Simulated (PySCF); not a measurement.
# C₅H₅FO: what the fields show

```xyz
12

O     2.5049    0.3027   -0.1204
C     1.3046    0.2557   -0.1090
C     0.3458    1.3321   -0.3758
C    -0.9077    0.9022   -0.2334
C    -0.9963   -0.5355    0.1598
C     0.4600   -1.0068    0.1878
F     0.7929   -1.5377    1.4119
H     0.6667    2.3245   -0.6348
H    -1.7981    1.4920   -0.3725
H    -1.6117   -1.1044   -0.5391
H    -1.4399   -0.6408    1.1527
H     0.6799   -1.7847   -0.5532
```

Geometry: GFN2-xTB.

These are results of PySCF 2.14.0, CAM-B3LYP/def2-SVPD, SCF density, gas phase, not measurements.

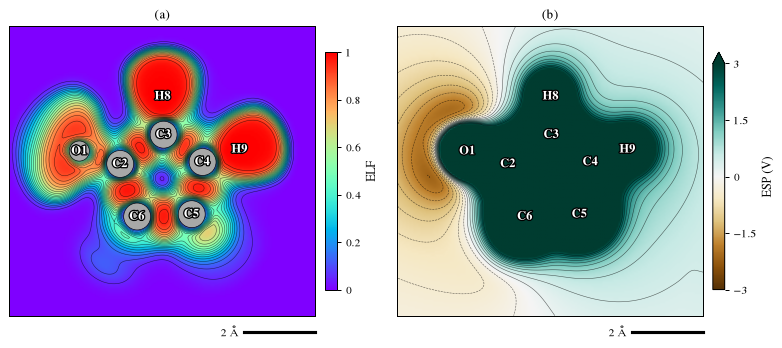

Figure 1. (a) ELF; (b) molecular electrostatic potential on the plane of atoms C2, C3 and C4. Grey discs cover the atomic cores in the ELF map.

What does the map show?

The plane passes through O, C and H nuclei.
C–O (1.20 Å): the ELF peaks at about 0.85 between the atoms; a multiple bond.
C–C (1.33 Å): the ELF peaks at about 0.95 between the atoms; a short, multiple covalent bond.
C–H (1.07 Å): the ELF climbs to about 1 towards the hydrogen, as it does in any bond to H: a covalent bond by its length.
C–C (1.47 Å): the ELF peaks at about 0.95 between the atoms, as expected for a covalent bond.
C–C (1.53 Å): the ELF peaks at about 0.95 between the atoms: a shared electron pair.
The ELF also peaks beside O1, away from the bonds: lone-pair regions.
In this plane, outside the dense part of the molecule, the potential is most negative (−2.1 V) near O1.

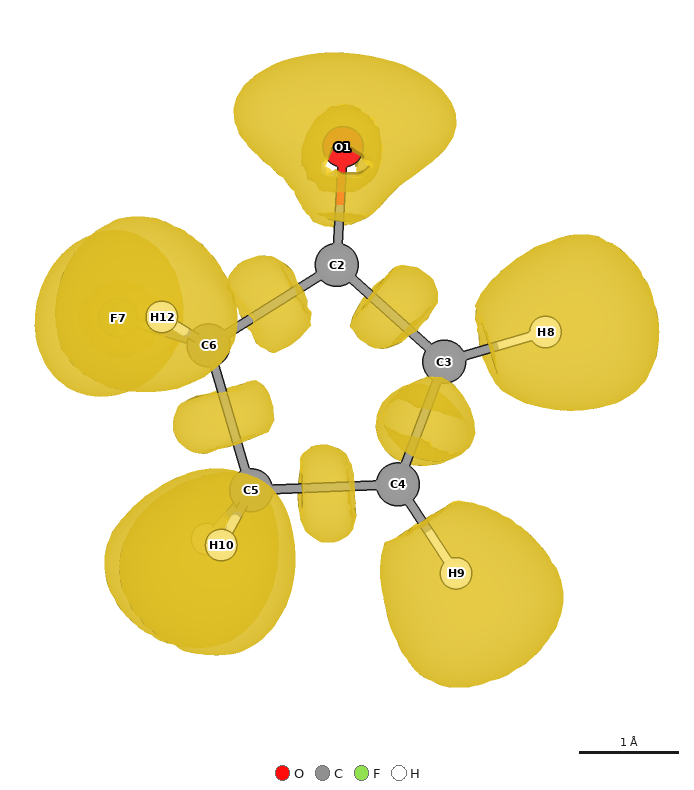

Figure 2. Isosurface of the electron localisation function at 0.75 (yellow), seen across its widest extent. Core shells and regions of very low density are left out.

What do the ELF domains correspond to?

The ELF exceeds this value in five regions between bonded C–C atoms (shared pairs), five regions around hydrogen nuclei, one region on F in which the atom's valence shell and bonds are merged and one region on O in which the atom's valence shell and bonds are merged.

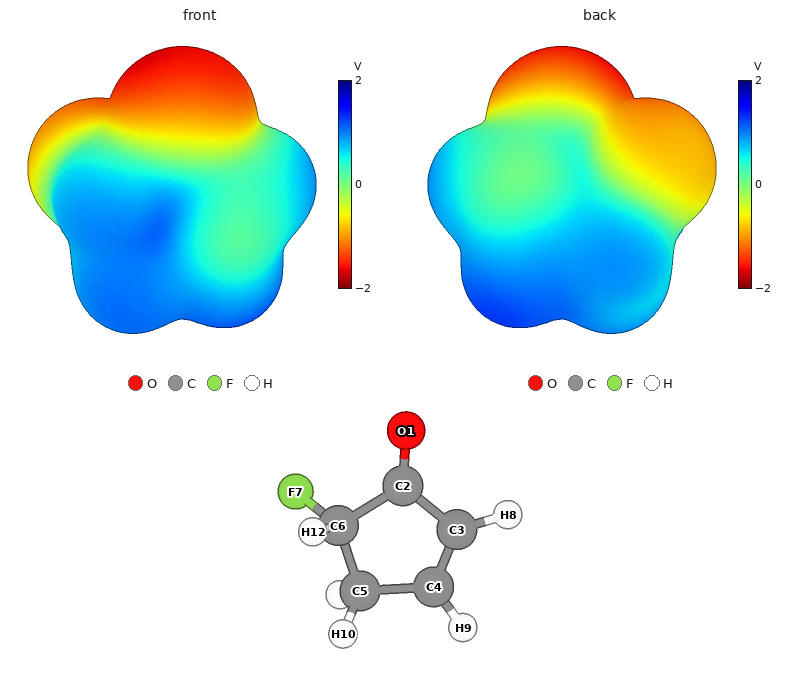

Figure 3. The molecular electrostatic potential painted on the density surface at 0.001 e/bohr³, seen from the front and from behind; red is negative and blue positive. The bare structure is drawn below in the same view.

Which sites attract a positive test charge, and which a negative one?

A positive charge is drawn to the negative regions and a negative charge to the positive ones. The most negative region (about −1.6 V) lies over O1, the most positive (about +1.3 V) over H9. O1 is a likely acceptor of a hydrogen bond.

The TDDFT CAM-B3LYP/def2-SVPD run behind this (12 atoms in its input) needed 31 s of wall time on one thread of AMD EPYC 7R13, with a peak memory of 0.88 GiB. The host was shared with other jobs, which can slow a run.
